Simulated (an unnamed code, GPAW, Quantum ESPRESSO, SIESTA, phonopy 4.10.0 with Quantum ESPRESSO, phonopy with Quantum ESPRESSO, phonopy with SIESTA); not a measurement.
## SrNb (Pm-3m): modes at Γ in several programs

Aim: the zone-centre modes of SrNb (Pm-3m) from the forces on displaced atoms, in more than one program.

Calculated with Quantum ESPRESSO 7.5; DFT PBEsol, plane waves, GBRV ultrasoft pseudopotentials (first level).

The structure was built from a prototype and need not be the compound's stable phase.

### Step 1. Starting point

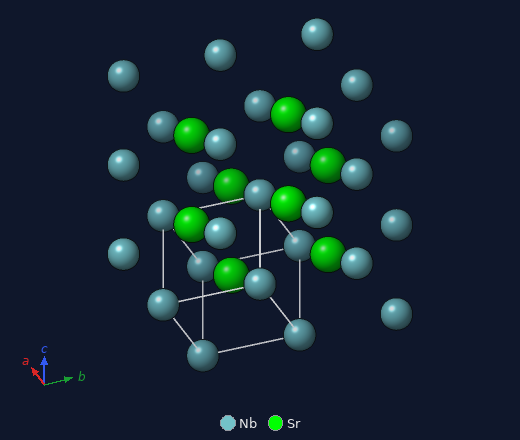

The cell as given, from a free direction (niobium teal, strontium green). 2×2×2 cells are drawn. Some periodic images of atoms are drawn too.

### Step 2. A first look

A cheap run with smearing and empty bands tells whether the crystal has a gap, which sets the smearing width and the k meshes later on.

This step: DFT PBEsol, scalar-relativistic, plane waves, PAW; PAW set soft_1 (unnamed code).

Input file input.yaml:

```yaml
crystal:
  lattice:
    - [4.10848925, 0.0, 0.0]
    - [0.0, 4.10848925, 0.0]
    - [0.0, 0.0, 4.10848925]
  atoms:
    - { symbol: Nb, position: [0.0, 0.0, 0.0] }
    - { symbol: Sr, position: [0.5, 0.5, 0.5] }
kpoints:
  mp_grid: { grid: [4, 4, 4] }
hamiltonian:
  xc: pbesol
  pseudopotentials: { kind: paw, paw: { folder: soft_1 }, xc_functional: pbe }
scf:
  occupations: { method: gaussian, width: 0.1 }
output:
  forces: true
  stress: true
  eigenvalues: true
```

Started as:

```sh
$ dft run input.yaml --threads 4 --pin off --max-ram 9216MiB --backend cpu --events-out ev --progress --plain --runs-dir out
```

Numbers of over 12 decimals in the logs are rounded to 6 here.

What it wrote:

```text
Engine: dft, aarch64-unknown-linux-gnu
Pseudopotentials: kind: paw
Pseudopotential: Nb, paw, valence charge 13, recommended cutoff 420 eV (normal), soft_1/Nb.paw
Pseudopotential: Sr, paw, valence charge 10, recommended cutoff 420 eV (normal), soft_1/Sr.paw
Functional definition: PBEsol
  exchange = pbesol_x
  correlation = pbesol_c
Crystal: 2 atoms, lattice volume = 69.350 Å³
Basis set: ecut = 420 eV, 1357 PW (Γ), exchange–correlation on 60×60×60 points (8 copies of the dense FFT grid, shifted against one another)
Bands: 16, of which v1, the nominal top of the filled ones, is band 12 counted from 1 (11 counted from 0)
Symmetry: 48 space group operations
Space group: Pm-3m (ITA 221), of the structure as read, at distance tolerance 4.1e-5 Å
k-points: 10 of 64
Non-local potential: Nb, projectors of the file, l = 0: 3, l = 1: 2, l = 2: 2, l = 3: 1
Non-local potential: Sr, projectors of the file, l = 0: 3, l = 1: 2, l = 2: 2
[...]
E_ewald      = -1702.895935
  E_core_change = 0.323057  (= ΣΔE_core)
  E_smearing   = -0.027026  (= −TS)
  E_closure    = 0.000000  (closes the sum)
  Σ components = -7984.261630   (vs F -7984.261630, Δ=0.00e0)
--- Forces (eV/Å), atoms counted from 1 ---
  atom   1  Nb    -0.00000000     0.00000000     0.00000000
  atom   2  Sr    -0.00000000     0.00000000     0.00000000
  max |Σ_I F_I| component: 3.75e-30 eV/Å
--- Stress (GPa, compression-positive) ---
       -7.460951       0.000000       0.000000
        0.000000      -7.460951       0.000000
        0.000000       0.000000      -7.460951
  P = ⅓ Tr σ = -7.4610 GPa (-74.610 kbar)
--- Band table (eV; the first three rows and the last of 10) ---
  k-point 0: bands = [... 8 lower, 3.9363, 6.8245, 6.8245, 8.6508, 8.6508, 8.6508, 11.8093, 11.8093]
  k-point 1: bands = [... 8 lower, 4.6704, 7.1099, 7.1145, 8.4930, 8.4930, 8.7686, 10.8950, 11.0788]
  k-point 2: bands = [... 8 lower, 6.1306, 6.7071, 7.5093, 8.3534, 8.3534, 8.8979, 9.6761, 10.2997]
  k-point 9: bands = [... 8 lower, 7.5701, 7.5701, 7.5701, 8.6107, 8.6107, 8.6107, 9.5179, 9.5179]
[key lines of the parts left out:]
SCF converged after 8 iterations
Free energy (F): -7984.261630 eV
Fermi energy:    7.940517 eV
```

The job ended after 0.51 s (4 threads of Arm Neoverse V1, shared host; peak memory 0.31 GiB).

Worked out from the results:

```
pressure          : -7.461 GPa
volume per atom   : 34.67 Å³
gap on the k-mesh : 0 eV
```

No gap opens on this mesh, so smearing is kept; the start stands at -7.5 GPa.

### Step 3. The level's own cell, Quantum ESPRESSO PBEsol

A level has its own equilibrium cell, which is sought here; levels that aren't relaxed below take the first one's cell. Plane waves with GBRV ultrasoft potentials: the basis doesn't move with the atoms and converges with the cutoff.

This step: DFT PBEsol, plane waves, GBRV ultrasoft pseudopotentials (Quantum ESPRESSO 7.5).

Input file relax.py:

```python
import os
import numpy as np
from ase.io import read, write
from ase.calculators.espresso import Espresso, EspressoProfile
from ase.constraints import FixSymmetry
from ase.optimize import BFGS
from ase.filters import FrechetCellFilter

def calculator(label):
    return Espresso(profile=EspressoProfile(command='mpirun -n 4 pw.x -nk 4', pseudo_dir=os.path.abspath('pseudo')), directory=label,
                    pseudopotentials={'Nb': 'Nb.upf', 'Sr': 'Sr.upf'}, kpts=(10, 10, 10),
                    input_data=dict(ecutwfc=54.0, ecutrho=324.0, occupations='smearing', smearing='fd', degauss=0.00735, conv_thr=1e-10,
                                    mixing_beta=0.7, electron_maxstep=200, tprnfor=True, tstress=True, disk_io='none'))

atoms = read('POSCAR')
atoms.set_constraint(FixSymmetry(atoms, symprec=1e-3))
atoms.calc = calculator('relax')
opt = BFGS(FrechetCellFilter(atoms), trajectory='relax.traj')
if not opt.run(fmax=0.002, steps=80):
    raise RuntimeError('relaxation not converged')
print('cell', atoms.cell.cellpar().round(4), 'volume per atom', round(atoms.get_volume() / len(atoms), 4))
```

Input file POSCAR:

```
Nb Sr
 1.0000000000000000
     4.1084892499999999    0.0000000000000000    0.0000000000000000
     0.0000000000000000    4.1084892499999999    0.0000000000000000
     0.0000000000000000    0.0000000000000000    4.1084892499999999
 Nb  Sr 
   1   1
Direct
  0.0000000000000000  0.0000000000000000  0.0000000000000000
  0.5000000000000000  0.5000000000000000  0.5000000000000000
```

Started as:

```sh
$ python relax.py
```

What it wrote:

```text
[clock times left out]
Step          Energy          fmax
BFGS:    0    -2554.260339        1.539229
BFGS:    1    -2554.356647        1.385293
BFGS:    2    -2554.684979        0.383410
BFGS:    3    -2554.706028        0.056983
BFGS:    4    -2554.706455        0.002106
BFGS:    5    -2554.706453        0.000048
cell [ 3.7497  3.7497  3.7497 90.     90.     90.    ] volume per atom 26.3617
```

Step by step:

```tsv
step	energy less that of the first step (eV)	volume (Å³)
1	0.0000	69.35
2	-0.0963	67.10
3	-0.4246	49.87
4	-0.4457	53.18
5	-0.4461	52.74
6	-0.4461	52.72
```

```tsv
conventional cell, symmetrised	before	after	change
a (Å)	4.108	3.750	-8.7 %
b (Å)	4.108	3.750	-8.7 %
c (Å)	4.108	3.750	-8.7 %
volume (Å³/atom)	34.67	26.36	-24.0 %
```

The relaxed structure:

```
Nb Sr
1.0
     3.74974    0.00000    0.00000
     0.00000    3.74974    0.00000
     0.00000    0.00000    3.74974
Nb Sr
1 1
Direct
  0.00000 0.00000 0.00000
  0.50000 0.50000 0.50000
```

Worked out from the results:

```
volume per atom : 26.36 Å³
```

The cutoff is raised for this step, since the stress converges more slowly than the forces and a low one would shrink the cell.

### Step 4. Forces on displaced atoms, Quantum ESPRESSO PBEsol (own cell)

At the zone centre all cells move alike, so single atoms of the unit cell are moved, by 0.02 Å along the few directions that symmetry leaves unlike.

Input file forces.py:

```python
import os
import numpy as np
from ase.io import read, write
from ase.calculators.espresso import Espresso, EspressoProfile
from glob import glob

def calculator(label):
    return Espresso(profile=EspressoProfile(command='mpirun -n 4 pw.x -nk 4', pseudo_dir=os.path.abspath('pseudo')), directory=label,
                    pseudopotentials={'Nb': 'Nb.upf', 'Sr': 'Sr.upf'}, kpts=(10, 10, 10),
                    input_data=dict(ecutwfc=40.0, ecutrho=240.0, occupations='smearing', smearing='fd', degauss=0.00735, conv_thr=1e-10,
                                    mixing_beta=0.7, electron_maxstep=200, tprnfor=True, tstress=False, disk_io='none'))

forces = []
for name in sorted(glob('POSCAR-*')):
    atoms = read(name, format='vasp')
    atoms.calc = calculator(name.replace('POSCAR', 'disp'))
    forces.append(atoms.get_forces())
    print(name, 'energy', round(atoms.get_potential_energy(), 6), 'eV  largest force', round(float(abs(forces[-1]).max()), 5), 'eV/A', flush=True)
np.save('forces.npy', np.array(forces))
```

Input file POSCAR:

```
Nb Sr
 1.0000000000000000
     3.7497377000000007    0.0000000000000000    0.0000000000000000
     0.0000000000000000    3.7497377000000007    0.0000000000000000
     0.0000000000000000    0.0000000000000000    3.7497377000000007
 Nb  Sr 
   1   1
Direct
  0.0000000000000000  0.0000000000000000  0.0000000000000000
  0.4999999999999999  0.4999999999999999  0.4999999999999999
```

Input file displace.py:

```python
import phonopy
from phonopy.interface.calculator import read_crystal_structure, write_supercells_with_displacements

cell, info = read_crystal_structure('POSCAR', interface_mode='vasp')
ph = phonopy.Phonopy(cell, supercell_matrix=[1, 1, 1], primitive_matrix='P')
ph.generate_displacements(distance=0.02)
write_supercells_with_displacements('vasp', ph.supercell, ph.supercells_with_displacements)
ph.save('phonopy_disp.yaml')
print(len(ph.supercells_with_displacements), 'displaced supercells of', len(ph.supercell), 'atoms')
```

Started as:

```sh
$ python displace.py
$ python forces.py
```

What it wrote:

```text
POSCAR-001 energy -2554.694783 eV  largest force 0.08643 eV/A
POSCAR-002 energy -2554.694793 eV  largest force 0.086 eV/A
```

The largest force component is 0.086 eV/Å. The forces are taken at 40 Ry, well under the cutoff of the relaxation, so they carry a larger basis error.

### Step 5. From forces to phonons, Quantum ESPRESSO PBEsol (own cell)

Forces over shifts give the constants, symmetry fills in the rest, and the drift of the forces is removed so that the acoustic modes vanish at Γ.

Input file phonons.py:

```python
import numpy as np
import phonopy

ph = phonopy.load('phonopy_disp.yaml', produce_fc=False, is_nac=False)
f = np.load('forces.npy')
ph.forces = f - f.mean(axis=1, keepdims=True)
ph.produce_force_constants()
ph.symmetrize_force_constants()
ph.run_qpoints([[0, 0, 0]])
print('THz', np.round(ph.qpoints.frequencies[0], 3))
ph.set_irreps([0, 0, 0], degeneracy_tolerance=0.05)
ph.show_irreps()
```

Started as:

```sh
$ python phonons.py
```

What it wrote:

```text
THz [-0.    -0.    -0.     4.834  4.834  4.834]

-------------------------------
  Irreducible representations
-------------------------------
q-point: [0. 0. 0.]
Point group: m-3m
Point group at q-point: m-3m

Original rotation matrices:

     1         2         3         4         5         6
 --------  --------  --------  --------  --------  --------
  1  0  0  -1  0  0   0 -1  0   0  1  0  -1  0  0   1  0  0
  0  1  0   0 -1  0   1  0  0  -1  0  0   0 -1  0   0  1  0
  0  0  1   0  0 -1   0  0  1   0  0 -1   0  0  1   0  0 -1

     7         8         9        10        11        12
 --------  --------  --------  --------  --------  --------
  0  1  0   0 -1  0   1  0  0  -1  0  0   0 -1  0   0  1  0
 -1  0  0   1  0  0   0 -1  0   0  1  0  -1  0  0   1  0  0
  0  0  1   0  0 -1   0  0 -1   0  0  1   0  0 -1   0  0  1

    13        14        15        16        17        18
 --------  --------  --------  --------  --------  --------
 -1  0  0   1  0  0   0  1  0   0 -1  0   0  0  1   0  0 -1
  0  1  0   0 -1  0   1  0  0  -1  0  0   1  0  0  -1  0  0
  0  0 -1   0  0  1   0  0 -1   0  0  1   0  1  0   0 -1  0

    19        20        21        22        23        24
 --------  --------  --------  --------  --------  --------
  0  0  1   0  0 -1   0  0  1   0  0 -1   0  0  1   0  0 -1
  0 -1  0   0  1  0  -1  0  0   1  0  0   0  1  0   0 -1  0
  1  0  0  -1  0  0   0 -1  0   0  1  0  -1  0  0   1  0  0

    25        26        27        28        29        30
 --------  --------  --------  --------  --------  --------
  0  0 -1   0  0  1   0  0 -1   0  0  1   0  0 -1   0  0  1
  1  0  0  -1  0  0   0 -1  0   0  1  0  -1  0  0   1  0  0
  0 -1  0   0  1  0  -1  0  0   1  0  0   0  1  0   0 -1  0

    31        32        33        34        35        36
 --------  --------  --------  --------  --------  --------
  0  0 -1   0  0  1   0  1  0   0 -1  0   1  0  0  -1  0  0
[...]
37        38        39        40        41        42
 --------  --------  --------  --------  --------  --------
[...]
43        44        45        46        47        48
 --------  --------  --------  --------  --------  --------
[...]
Transformation matrix:

 1.000  0.000  0.000
 0.000  1.000  0.000
 0.000  0.000  1.000

Rotation matrices after transformation matrix:

     E         i        C4        S4       C4^2       sgh
 --------  --------  --------  --------  --------  --------
[...]
C4        S4       C4^2       sgh       C2        sgd
 --------  --------  --------  --------  --------  --------
[...]
C4^2       sgh       C2        sgd       C3        S6
 --------  --------  --------  --------  --------  --------
[...]
C2        sgd       C3        S6        C4        S4
 --------  --------  --------  --------  --------  --------
[...]
C3        S6        C2        sgd       C3        S6
 --------  --------  --------  --------  --------  --------
[...]
C4        S4        C3        S6        C4        S4
 --------  --------  --------  --------  --------  --------
[...]
0  1  0   0 -1  0   0  0  1   0  0 -1   0  0  1   0  0 -1
  1  0  0  -1  0  0   1  0  0  -1  0  0   0 -1  0   0  1  0

    C3        S6        C2        sgd       C3        S6
 --------  --------  --------  --------  --------  --------
  0 -1  0   0  1  0  -1  0  0   1  0  0   0 -1  0   0  1  0
  0  0  1   0  0 -1   0  0  1   0  0 -1   0  0 -1   0  0  1
 -1  0  0   1  0  0   0  1  0   0 -1  0   1  0  0  -1  0  0

    C2        sgd       C3        S6        C4        S4
 --------  --------  --------  --------  --------  --------
 -1  0  0   1  0  0   0  1  0   0 -1  0   1  0  0  -1  0  0
  0  0 -1   0  0  1   0  0 -1   0  0  1   0  0 -1   0  0  1
  0 -1  0   0  1  0  -1  0  0   1  0  0   0  1  0   0 -1  0

Character table:

  1 (  -0.000): T1u
    ( 3,   0.0) ( 3, 180.0) ( 1,   0.0) ( 1, 180.0) ( 1, 180.0) ( 1,   0.0)
    ( 1,   0.0) ( 1, 180.0) ( 1, 180.0) ( 1,   0.0) ( 1, 180.0) ( 1,   0.0)
    ( 1, 180.0) ( 1,   0.0) ( 1, 180.0) ( 1,   0.0) ( 0,   0.0) ( 0,   0.0)
    ( 1, 180.0) ( 1,   0.0) ( 0,   0.0) ( 0,   0.0) ( 1,   0.0) ( 1, 180.0)
    ( 0,   0.0) ( 0,   0.0) ( 1, 180.0) ( 1,   0.0) ( 0,   0.0) ( 0,   0.0)
    ( 1,   0.0) ( 1, 180.0) ( 0,   0.0) ( 0,   0.0) ( 1,   0.0) ( 1, 180.0)
    ( 0,   0.0) ( 0,   0.0) ( 1, 180.0) ( 1,   0.0) ( 0,   0.0) ( 0,   0.0)
    ( 1, 180.0) ( 1,   0.0) ( 0,   0.0) ( 0,   0.0) ( 1,   0.0) ( 1, 180.0)

  4 (   4.834): T1u
    ( 3,   0.0) ( 3, 180.0) ( 1,   0.0) ( 1, 180.0) ( 1, 180.0) ( 1,   0.0)
    ( 1,   0.0) ( 1, 180.0) ( 1, 180.0) ( 1,   0.0) ( 1, 180.0) ( 1,   0.0)
    ( 1, 180.0) ( 1,   0.0) ( 1, 180.0) ( 1,   0.0) ( 0,   0.0) ( 0,   0.0)
    ( 1, 180.0) ( 1,   0.0) ( 0,   0.0) ( 0,   0.0) ( 1,   0.0) ( 1, 180.0)
    ( 0,   0.0) ( 0,   0.0) ( 1, 180.0) ( 1,   0.0) ( 0,   0.0) ( 0,   0.0)
    ( 1,   0.0) ( 1, 180.0) ( 0,   0.0) ( 0,   0.0) ( 1,   0.0) ( 1, 180.0)
    ( 0,   0.0) ( 0,   0.0) ( 1, 180.0) ( 1,   0.0) ( 0,   0.0) ( 0,   0.0)
    ( 1, 180.0) ( 1,   0.0) ( 0,   0.0) ( 0,   0.0) ( 1,   0.0) ( 1, 180.0)
```

Worked out from the results:

| Property | Result |
| --- | --- |
| highest optical zone-centre mode (no LO-TO term) | 161.2 cm⁻¹ |
| lowest optical zone-centre mode | 161.2 cm⁻¹ |

No LO-TO term; unit eigenvectors of the mass-weighted matrix. Modes at Γ, with each element's share of the kinetic energy:

```tsv
mode	frequency (cm⁻¹)	symmetry	Nb %	Sr %
1	0.0	T1u	51	49
2	0.0	T1u	51	49
3	0.0	T1u	51	49
4	161.2	T1u	49	51
5	161.2	T1u	49	51
6	161.2	T1u	49	51
```

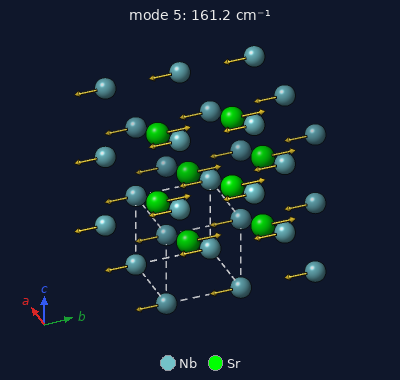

Displacement patterns of mode 5 at Γ; arrows are exaggerated. 2×2×2 cells are drawn. Some periodic images of atoms are drawn too.

The lowest optical mode at Γ lies at 161 cm⁻¹.

### Step 6. Relaxing the cell, SIESTA PBEsol TZP

A level has its own equilibrium cell, which is sought here; levels that aren't relaxed below take the first one's cell. Strictly confined atomic orbitals (TZP) keep the basis small; forces then carry an error of the basis and a ripple from the real-space grid.

This step: DFT PBEsol, numerical atomic orbitals (TZP), PseudoDojo norm-conserving pseudopotentials converted to PSML (SIESTA 5.4.2).

Input file relax.py:

```python
import os
import numpy as np
from ase.io import read, write
from ase.units import Rydberg
from ase.calculators.siesta import Siesta
from ase.calculators.siesta.parameters import Species
from ase.constraints import FixSymmetry
from ase.optimize import BFGS
from ase.filters import FrechetCellFilter

def calculator(label):
    return Siesta(label='siesta', directory=label, command='mpirun -n 4 siesta < PREFIX.fdf > PREFIX.out', xc='PBEsol', basis_set='TZP',
                  energy_shift=0.002 * Rydberg, mesh_cutoff=800 * Rydberg, spin='non-polarized', pseudo_path=os.path.abspath('pseudo'), symlink_pseudos=True,
                  species=[Species(symbol=e, basis_set='TZP', pseudopotential=e + '.psml') for e in ['Nb', 'Sr']],
                  fdf_arguments={'kgrid.MonkhorstPack': ['12 0 0 0.0', '0 12 0 0.0', '0 0 12 0.0'], 'SCF.DM.Tolerance': 1e-6, 'MaxSCFIterations': 200, 'SCF.MustConverge': True,
                                 'ElectronicTemperature': '0.1 eV', 'SCF.Mixer.Weight': 0.2, 'SCF.Mixer.History': 8, 'Diag.ParallelOverK': True,
                                 'Grid.CellSampling': ['0.5 0.5 0.0', '0.5 0.0 0.5', '0.0 0.5 0.5']})

atoms = read('POSCAR')
atoms.set_constraint(FixSymmetry(atoms, symprec=1e-3))
atoms.calc = calculator('relax')
opt = BFGS(FrechetCellFilter(atoms), trajectory='relax.traj')
if not opt.run(fmax=0.002, steps=80):
    raise RuntimeError('relaxation not converged')
print('cell', atoms.cell.cellpar().round(4), 'volume per atom', round(atoms.get_volume() / len(atoms), 4))
```

POSCAR is that of step 4.

Started as:

```sh
$ python relax.py
```

What it wrote:

```text
[clock times left out]
Step          Energy          fmax
BFGS:    0    -2619.520532        1.736760
BFGS:    1    -2619.634687        1.331738
BFGS:    2    -2619.804957        0.125027
BFGS:    3    -2619.806770        0.021071
BFGS:    4    -2619.806824        0.001119
cell [ 3.9748  3.9748  3.9748 90.     90.     90.    ] volume per atom 31.398
```

Step by step:

```tsv
step	energy less that of the first step (eV)	volume (Å³)
1	0.0000	52.72
2	-0.1142	54.72
3	-0.2844	61.85
4	-0.2862	62.63
5	-0.2863	62.80
```

```tsv
conventional cell, symmetrised	before	after	change
a (Å)	3.750	3.975	+6.0 %
b (Å)	3.750	3.975	+6.0 %
c (Å)	3.750	3.975	+6.0 %
volume (Å³/atom)	26.36	31.40	+19.1 %
```

The relaxed structure:

```cif
data_structure
_symmetry_space_group_name_H-M 'P 1'
_symmetry_Int_Tables_number 1
_cell_length_a 3.9748
_cell_length_b 3.9748
_cell_length_c 3.9748
_cell_angle_alpha 90.000
_cell_angle_beta 90.000
_cell_angle_gamma 90.000
_cell_volume 62.80
loop_
_atom_site_label
_atom_site_type_symbol
_atom_site_fract_x
_atom_site_fract_y
_atom_site_fract_z
_atom_site_occupancy
Nb1 Nb 0.00000 0.00000 0.00000 1
Sr2 Sr 0.50000 0.50000 0.50000 1
```

Numbers from this step:

| Property | Result |
| --- | --- |
| volume per atom | 31.40 Å³ |

Its volume is 19.1 % above that of the first level, more than one functional should allow: the basis or the potentials of one of the two are at fault.

### Step 7. Forces on displaced atoms, SIESTA PBEsol TZP (own cell)

Input file forces.py:

```python
import os
import numpy as np
from ase.io import read, write
from ase.units import Rydberg
from ase.calculators.siesta import Siesta
from ase.calculators.siesta.parameters import Species
from glob import glob

def calculator(label):
    return Siesta(label='siesta', directory=label, command='mpirun -n 4 siesta < PREFIX.fdf > PREFIX.out', xc='PBEsol', basis_set='TZP',
                  energy_shift=0.002 * Rydberg, mesh_cutoff=800 * Rydberg, spin='non-polarized', pseudo_path=os.path.abspath('pseudo'), symlink_pseudos=True,
                  species=[Species(symbol=e, basis_set='TZP', pseudopotential=e + '.psml') for e in ['Nb', 'Sr']],
                  fdf_arguments={'kgrid.MonkhorstPack': ['12 0 0 0.0', '0 12 0 0.0', '0 0 12 0.0'], 'SCF.DM.Tolerance': 1e-6, 'MaxSCFIterations': 200, 'SCF.MustConverge': True,
                                 'ElectronicTemperature': '0.1 eV', 'SCF.Mixer.Weight': 0.2, 'SCF.Mixer.History': 8, 'Diag.ParallelOverK': True,
                                 'Grid.CellSampling': ['0.5 0.5 0.0', '0.5 0.0 0.5', '0.0 0.5 0.5']})

forces = []
for name in sorted(glob('POSCAR-*')):
    atoms = read(name, format='vasp')
    atoms.calc = calculator(name.replace('POSCAR', 'disp'))
    forces.append(atoms.get_forces())
    print(name, 'energy', round(atoms.get_potential_energy(), 6), 'eV  largest force', round(float(abs(forces[-1]).max()), 5), 'eV/A', flush=True)
np.save('forces.npy', np.array(forces))
```

Input file POSCAR:

```
Nb Sr
 1.0000000000000000
     3.9747586999999980    0.0000000000000000    0.0000000000000000
     0.0000000000000000    3.9747586999999980    0.0000000000000000
     0.0000000000000000    0.0000000000000000    3.9747586999999980
 Nb  Sr 
   1   1
Direct
  0.0000000000000000  0.0000000000000000  0.0000000000000000
  0.5000000000000000  0.5000000000000000  0.5000000000000000
```

displace.py is that of step 4.

Started as:

```sh
$ python displace.py
$ python forces.py
```

What it wrote:

```text
POSCAR-001 energy -2619.6244 eV  largest force 0.09618 eV/A
POSCAR-002 energy -2619.624398 eV  largest force 0.09601 eV/A
```

Numbers from this step:

```
net force left over, by displaced cell : 1.70e-4, 1.00e-4 eV/Å
```

The largest force component is 0.096 eV/Å.

(Part 1 of 2 ends here.)

[Host names and launcher messages were left out of these logs when they were recorded.]

[Logs are printed without paths, hosts, clocks, repeated set-up lines and the standing remarks that a program may print on its own settings, such as how far it seeks lower states.]

[Hosts, paths, dates, database ids (printed as entryN), source tags and the programs' standing remarks are cut or masked in the printed files.]
